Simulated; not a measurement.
# Run report: C$_{2}$HClIn, geometry relaxation

System: C$_{2}$HClIn, multiplicity 2.
Method: PBE0/def2-SVP, UKS, core potentials def2-SVP.

Figures and captions count atoms from 1; the log counts them from 0 in places.

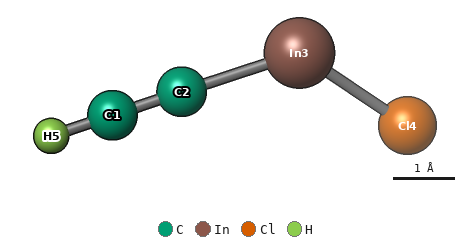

The structure as given in the input (ball-and-stick view, seen at a tilt; atoms are numbered from 1 in the order of the input). Sticks mark near contacts. Bond lengths as drawn: Cl–In 2.29 Å, C–C 1.21 Å, C–H 1.07 Å and C–In 2.05 Å.

Input:
```yaml
crystal:
  periodic: [false, false, false]
  atoms:
    - {symbol: C, position_ang: [1.088300, 0.340300, 1.700800]}
    - {symbol: C, position_ang: [0.438900, 0.120100, 0.708700]}
    - {symbol: In, position_ang: [-0.655800, -0.235700, -0.984700]}
    - {symbol: Cl, position_ang: [-0.759200, 1.049500, -2.880900]}
    - {symbol: H, position_ang: [1.661500, 0.532400, 2.579900]}
basis:
  gaussian: {orbitals: def2-SVP}
magnetization: {spin_polarized: true, initial_magnetization: 1}
hamiltonian: {xc: pbe0}
relax: {}
```

Run as:
```bash
dft run run.yaml --threads 1 --pin off --max-ram 3480MiB --events-out events.jsonl --progress --plain --runs-dir runs
```

Output:
```
The last accepted step is kept in runs//last_step.txt (removed where the run ends without a failure and the disk answers)
Functional definition: PBE0
  name "PBE0"
  parameter a = 0.25
  parameter kappa = 0.804
  parameter beta = 0.06672455060314922
  exchange = (1 - a)*pbe_x(kappa = kappa, mu = beta*pi^2/3) + a*exact_x
  correlation = pbe_c(beta = beta)
918 factors; integrals over basis functions are off by at most 2.1e-4 eV
mean field evaluation 1: about -19767.6676 eV, gradient 2.9e1 eV
mean field evaluation 2: about -19757.1487 eV, gradient 4.9e1 eV
mean field evaluation 4: about -19772.5599 eV, gradient 7.6e0 eV
mean field evaluation 8: about -19772.8734 eV, gradient 3.7e-1 eV
mean field evaluation 16: about -19772.8747 eV, gradient 1.1e-3 eV
mean field -19772.87466304 eV, -726.6397413310 hartree, gradient 2.3e-5 eV, S^2 0.752978; 0 other end points of the search recorded, 0 dependent functions left out
the calculation of the forces begins
reference -19772.87469316 eV, -726.6397424376 hartree; 26, 25 occupied and 51, 52 virtual orbitals, 918 factors
relax step   1: F+E_penalty+E_count = -19772.87466304 eV  Δ(F+E_penalty+E_count) = +0.000e0 eV  max|allowed force component| = 1.262e0 eV/Å  Δτ_max = 0.0000 Å  (36 SCF iters, accepted)
these checks for a lower state are left out or cut short: starts, cluster_reference, orbital_swaps, neighbouring_geometries, increment
918 factors; integrals over basis functions are off by at most 2.1e-4 eV
mean field -19773.02213392 eV, -726.6451607857 hartree, gradient 2.7e-5 eV, S^2 0.753734; 0 other end points of the search recorded, 0 dependent functions left out
the calculation of the forces begins
reference -19773.02216368 eV, -726.6451618793 hartree; 26, 25 occupied and 51, 52 virtual orbitals, 918 factors
relax step   2: F+E_penalty+E_count = -19773.02213392 eV  Δ(F+E_penalty+E_count) = -1.475e-1 eV  max|allowed force component| = 1.603e-1 eV/Å  Δτ_max = 0.1282 Å  (39 SCF iters, accepted)
these checks for a lower state are left out or cut short: starts, cluster_reference, orbital_swaps, neighbouring_geometries, increment
918 factors; integrals over basis functions are off by at most 2.1e-4 eV
mean field evaluation 32: about -19773.0264 eV, gradient 1.1e-1 eV
mean field -19773.02648538 eV, -726.6453206990 hartree, gradient 2.1e-5 eV, S^2 0.753636; 0 other end points of the search recorded, 0 dependent functions left out
the calculation of the forces begins
reference -19773.02651503 eV, -726.6453217885 hartree; 26, 25 occupied and 51, 52 virtual orbitals, 918 factors
relax step   3: F+E_penalty+E_count = -19773.02648538 eV  Δ(F+E_penalty+E_count) = -4.351e-3 eV  max|allowed force component| = 6.824e-2 eV/Å  Δτ_max = 0.0513 Å  (38 SCF iters, accepted)
these checks for a lower state are left out or cut short: starts, cluster_reference, orbital_swaps, neighbouring_geometries, increment
918 factors; integrals over basis functions are off by at most 2.1e-4 eV
mean field -19773.02675929 eV, -726.6453307650 hartree, gradient 2.0e-5 eV, S^2 0.753610; 0 other end points of the search recorded, 0 dependent functions left out
the calculation of the forces begins
reference -19773.02678894 eV, -726.6453318547 hartree; 26, 25 occupied and 51, 52 virtual orbitals, 918 factors
relax step   4: F+E_penalty+E_count = -19773.02675929 eV  Δ(F+E_penalty+E_count) = -2.739e-4 eV  max|allowed force component| = 5.541e-2 eV/Å  Δτ_max = 0.0039 Å  (32 SCF iters, accepted)
these checks for a lower state are left out or cut short: starts, cluster_reference, orbital_swaps, neighbouring_geometries, increment
918 factors; integrals over basis functions are off by at most 2.2e-4 eV
mean field -19773.02727958 eV, -726.6453498855 hartree, gradient 2.5e-5 eV, S^2 0.753568; 0 other end points of the search recorded, 0 dependent functions left out
the calculation of the forces begins
reference -19773.02730924 eV, -726.6453509753 hartree; 26, 25 occupied and 51, 52 virtual orbitals, 918 factors
relax step   5: F+E_penalty+E_count = -19773.02727958 eV  Δ(F+E_penalty+E_count) = -5.203e-4 eV  max|allowed force component| = 1.012e-2 eV/Å  Δτ_max = 0.0143 Å  (37 SCF iters, accepted)
these checks for a lower state are left out or cut short: starts, cluster_reference, orbital_swaps, neighbouring_geometries, increment
918 factors; integrals over basis functions are off by at most 2.2e-4 eV
mean field -19773.02728198 eV, -726.6453499736 hartree, gradient 2.5e-5 eV, S^2 0.753566; 0 other end points of the search recorded, 0 dependent functions left out
the calculation of the forces begins
reference -19773.02731164 eV, -726.6453510634 hartree; 26, 25 occupied and 51, 52 virtual orbitals, 918 factors
relax step   6: F+E_penalty+E_count = -19773.02728198 eV  Δ(F+E_penalty+E_count) = -2.400e-6 eV  max|allowed force component| = 3.543e-3 eV/Å  Δτ_max = 0.0007 Å  (27 SCF iters, accepted)
918 factors; integrals over basis functions are off by at most 2.2e-4 eV
mean field evaluation 64: about -19773.0272 eV, gradient 6.4e-2 eV
```

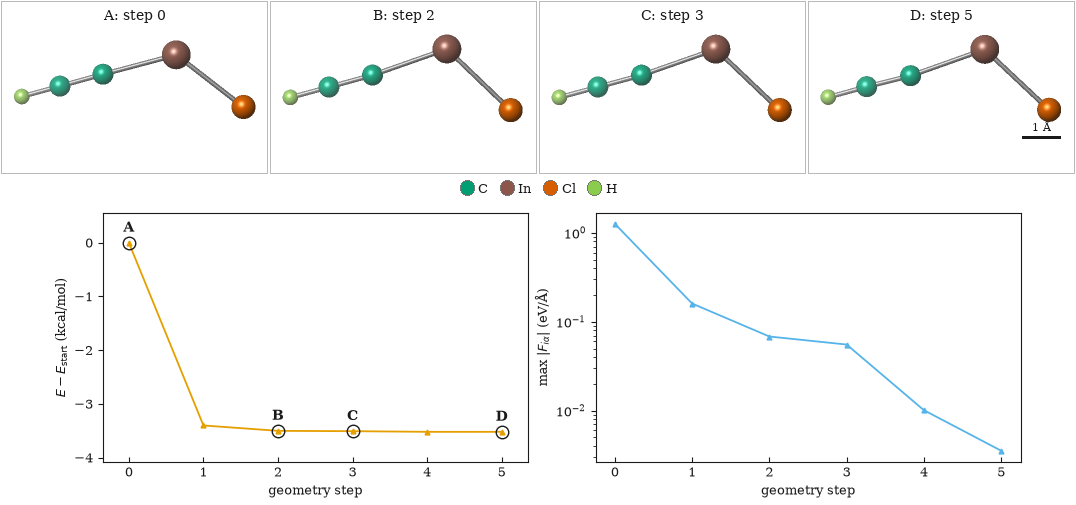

Frames of the relaxation (ball-and-stick view, seen on its broad side) above the curves, on which the letters mark them (the first geometry is step 0 here and step 1 in the log).

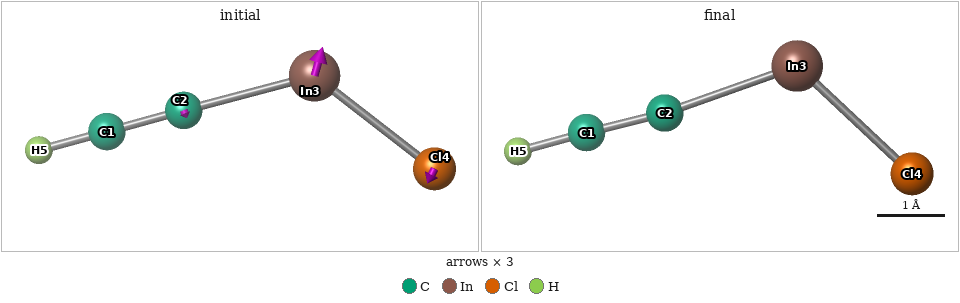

Before (left) and after (right) the relaxation, at one scale (ball-and-stick view, seen on its broad side). The pink arrows give the displacements, magnified 3 times. The atom that moves furthest after the best rigid fit is In3 (0.15 Å). Largest moves by element: In 0.15 Å, Cl 0.08 Å, C 0.04 Å, H 0.02 Å. Distances before and after: In3–Cl4 2.293 → 2.377 Å, C2–In3 2.048 → 2.126 Å, C1–C2 1.206 → 1.221 Å, C1–H5 1.067 → 1.077 Å. Among the angles that change: C2–In3–Cl4 127.6° → 117.6°, C1–C2–In3 179.4° → 174.5°. After 5 geometry steps the energy has fallen by 3.52 kcal/mol. The largest force component goes from 1.3 to 0.0035 eV/Å. (Atoms are counted from 1 in the order of the input.)

```
mean field -19773.02728198 eV, -726.6453499736 hartree, gradient 2.5e-5 eV, S^2 0.753566; 1 other end points of the search recorded, 0 dependent functions left out
the calculation of the forces begins
reference -19773.02731164 eV, -726.6453510634 hartree; 26, 25 occupied and 51, 52 virtual orbitals, 918 factors
Total energy: -19773.02731164 eV, -726.6453510634 hartree
Atom 0 at     1.097791     0.352726     1.703326 Å, force     0.001395     0.000556     0.002016 eV/Å
Atom 1 at     0.451085     0.154920     0.686770 Å, force    -0.002260    -0.000710    -0.003543 eV/Å
Atom 2 at    -0.743911    -0.360280    -0.994642 Å, force     0.000232     0.000111     0.000322 eV/Å
Atom 3 at    -0.708154     1.111314    -2.861476 Å, force    -0.000050    -0.000040    -0.000045 eV/Å
Atom 4 at     1.676889     0.547919     2.589821 Å, force     0.000683     0.000084     0.001250 eV/Å
Dipole moment:    -0.047989    -0.379179     0.404441 e Å
```

Trajectory as extended XYZ (Å, eV, eV/Å), 6 frames, from step=1 to step=6:
```
5
Properties=species:S:1:pos:R:3:forces:R:3 step=1 energy=-19772.87466
C     1.0883    0.3403    1.7008    0.6079   0.1432   1.0127
C     0.4389    0.1201    0.7087   -0.0779   0.2506  -0.4838
In   -0.6558   -0.2357   -0.9847   -0.8100  -1.2623   0.0622
Cl   -0.7592    1.0495   -2.8809    0.0717   0.8105  -0.9254
H     1.6615    0.5324    2.5799    0.2083   0.0580   0.3343
5
Properties=species:S:1:pos:R:3:forces:R:3 step=2 energy=-19773.02213
C     1.1038    0.3564    1.7102   -0.1047  -0.0963  -0.0790
C     0.4456    0.1321    0.7062    0.1123   0.1330   0.0460
In   -0.7302   -0.3397   -0.9947   -0.0937  -0.0188  -0.1603
Cl   -0.7256    1.1103   -2.8946    0.0300  -0.0569   0.1341
H     1.6802    0.5475    2.5968    0.0562   0.0389   0.0592
5
Properties=species:S:1:pos:R:3:forces:R:3 step=3 energy=-19773.02648
C     1.1004    0.3621    1.6961   -0.0360  -0.0682   0.0197
C     0.4435    0.1404    0.6910    0.0079   0.0293  -0.0235
In   -0.7500   -0.3690   -0.9954    0.0166   0.0319  -0.0092
Cl   -0.6981    1.1195   -2.8523   -0.0044  -0.0253   0.0247
H     1.6779    0.5535    2.5844    0.0159   0.0323  -0.0116
5
Properties=species:S:1:pos:R:3:forces:R:3 step=4 energy=-19773.02676
C     1.0998    0.3605    1.6971   -0.0223  -0.0554   0.0296
C     0.4444    0.1421    0.6905    0.0100   0.0301  -0.0203
In   -0.7480   -0.3657   -0.9956    0.0032  -0.0006   0.0071
Cl   -0.7001    1.1171   -2.8532   -0.0014   0.0000  -0.0028
H     1.6776    0.5526    2.5851    0.0106   0.0260  -0.0137
5
Properties=species:S:1:pos:R:3:forces:R:3 step=5 energy=-19773.02728
C     1.0978    0.3528    1.7032    0.0043   0.0008   0.0074
C     0.4508    0.1543    0.6869    0.0029   0.0020   0.0030
In   -0.7440   -0.3603   -0.9948   -0.0008  -0.0005  -0.0008
Cl   -0.7080    1.1115   -2.8615    0.0001  -0.0002   0.0004
H     1.6772    0.5483    2.5899   -0.0065  -0.0021  -0.0101
5
Properties=species:S:1:pos:R:3:forces:R:3 step=6 energy=-19773.02728
C     1.0978    0.3527    1.7033    0.0014   0.0006   0.0020
C     0.4511    0.1549    0.6868   -0.0023  -0.0007  -0.0035
In   -0.7439   -0.3603   -0.9946    0.0002   0.0001   0.0003
Cl   -0.7082    1.1113   -2.8615   -0.0001   0.0000   0.0000
H     1.6769    0.5479    2.5898    0.0007   0.0001   0.0013
```

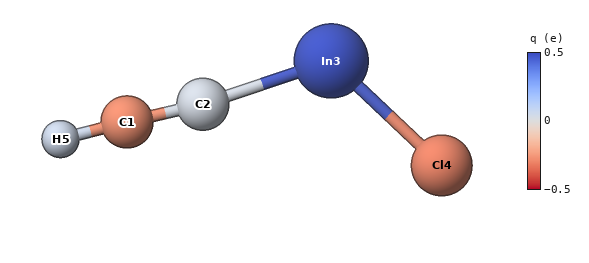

Mulliken charges, as the colour of each atom (ball-and-stick view, seen on its broad side; atoms are numbered from 1 in the order of the input). By element: C −0.26 to +0.03, In +0.47, Cl −0.29 and H +0.05 e.

Summary:

- outcome: converged
- total energy: −726.645351 hartree
- basis functions: 77
- largest force: 0.004 eV/Å
- ⟨S²⟩: 0.754
- SCF solution under orbital rotations: stable
- dipole moment: 2.67 D
- hardware: 1 thread of Arm Neoverse V2, 112 GiB of memory available, shared host
- wall time: 39 s
- peak memory: 0.22 GiB
